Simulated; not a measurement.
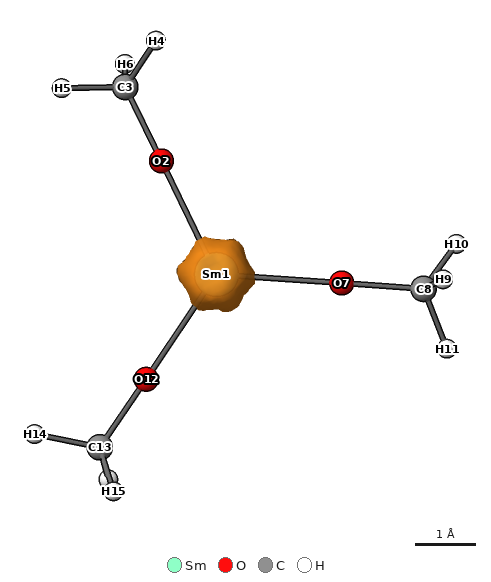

C$_{3}$H$_{9}$O$_{3}$Sm (sextet). Isosurfaces of the spin density at +1 (orange) and −1 e/Å³ (purple), seen across its widest extent.

Geometry: PBE-D4/def2-SVP.

Method: UKS PBE0-D4/def2-TZVP.

```xyz
16

Sm    0.0031   -0.0081   -0.0214
O     2.0215    0.2859    0.5595
C     3.3369    0.4752    0.9467
H     3.9491    0.9701    0.1507
H     3.8532   -0.4884    1.1882
H     3.4259    1.1181    1.8589
O    -0.9518    1.4035   -1.2845
C    -1.5819    2.3275   -2.1000
H    -1.3264    2.1883   -3.1811
H    -1.3057    3.3818   -1.8436
H    -2.6976    2.2678   -2.0292
O    -1.0656   -1.6975    0.6863
C    -1.7558   -2.8005    1.1582
H    -1.0798   -3.5538    1.6369
H    -2.3041   -3.3411    0.3457
H    -2.5210   -2.5289    1.9289
```

**Which atoms carry the spin?**

The unpaired spin (5 electrons) lies mostly on Sm1 (about 5.1), in electrons by Hirshfeld's partition. Only one sign reaches the isovalue.

The PBE0-D4/def2-TZVP single point behind this (16 atoms in its input) needed 2.5 min on 4 threads of Intel Xeon at 2.5 GHz. The command was `dft run in.yaml --threads 4 --pin off --events-out ev --progress --plain --max-ram 6963MiB`. The host was shared with other jobs. The program was a development build.
